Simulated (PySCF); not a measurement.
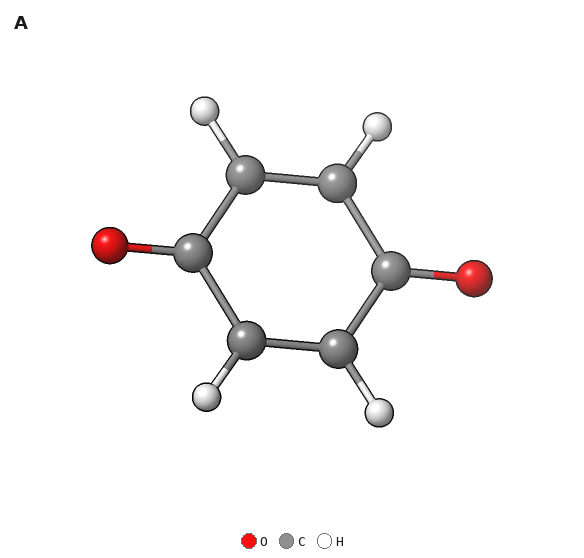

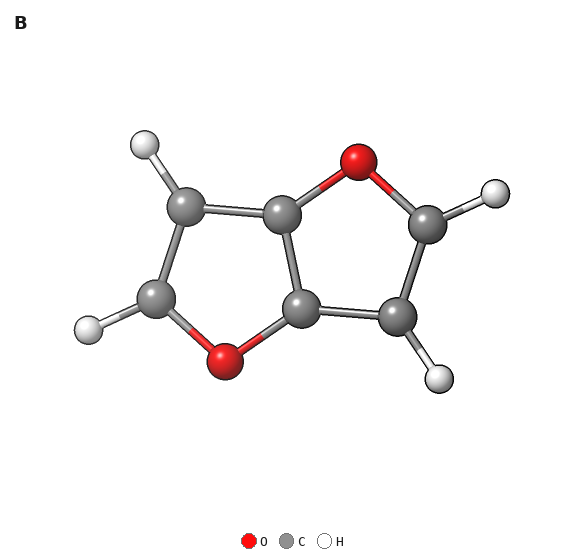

2 stationary structures of one formula. Geometries: PBE0-D3(BJ)/def2-SVP. Electronic energies: PBE0-D3(BJ)/def2-SVP (PySCF 2.14.0), without zero-point energy. No frequency run is at hand to confirm each as a minimum.

How are they related?

They are constitutional isomers of C6H4O2: A `O=C1C=CC(=O)C=C1`, B `c1cc2occc2o1`.

Which structure is the most stable?

A is lowest; B lies 0.459 eV above it.

Of two timed runs behind this (PBE0-D3(BJ)/def2-SVP geometry optimisation; inputs of 12 atoms), the shorter needed 26 s of wall time and the longer 45 s, on one thread (processor not recorded).
